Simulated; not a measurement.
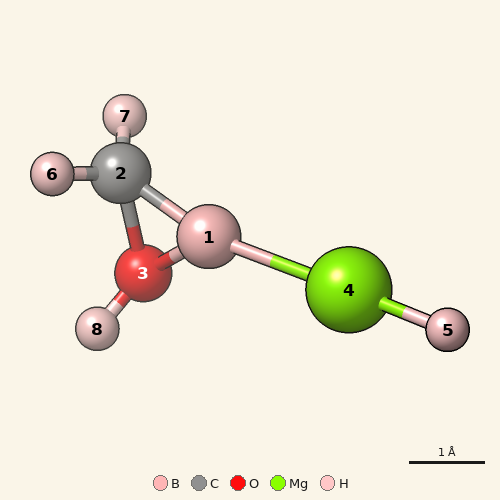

Orthographic view. Depth is shown by fading: the farther an atom, the more it takes the colour of the background. State: charge +1, singlet. The geometry was computed by an optimisation with PBE0-D4/def2-TZVP. No frequency run is at hand to confirm it as a minimum.

Give the geometry as a Z-matrix, atoms in numerical order, with these reference atoms: 2 to 1; 3 to 1, 2; 4 to 1, 3, 2; 5 to 4, 3, 1; 6 to 2, 3, 1; 7 to 2, 6, 3; 8 to 3, 1, 2.

```
B  
C    1   1.529
O    1   1.487   2    60.5
Mg   1   2.336   3   138.5   2   179.0
H    4   1.672   3   163.6   1   175.9
H    2   1.087   3   112.7   1  -111.2
H    2   1.085   6   115.7   3   125.5
H    3   0.971   1   124.3   2  -109.5
```

The PBE0-D4/def2-TZVP run behind this (8 atoms in its input) took 16 s of wall time on 2 threads of Intel Xeon 6975P-C. The host was shared, and the program was a development build.
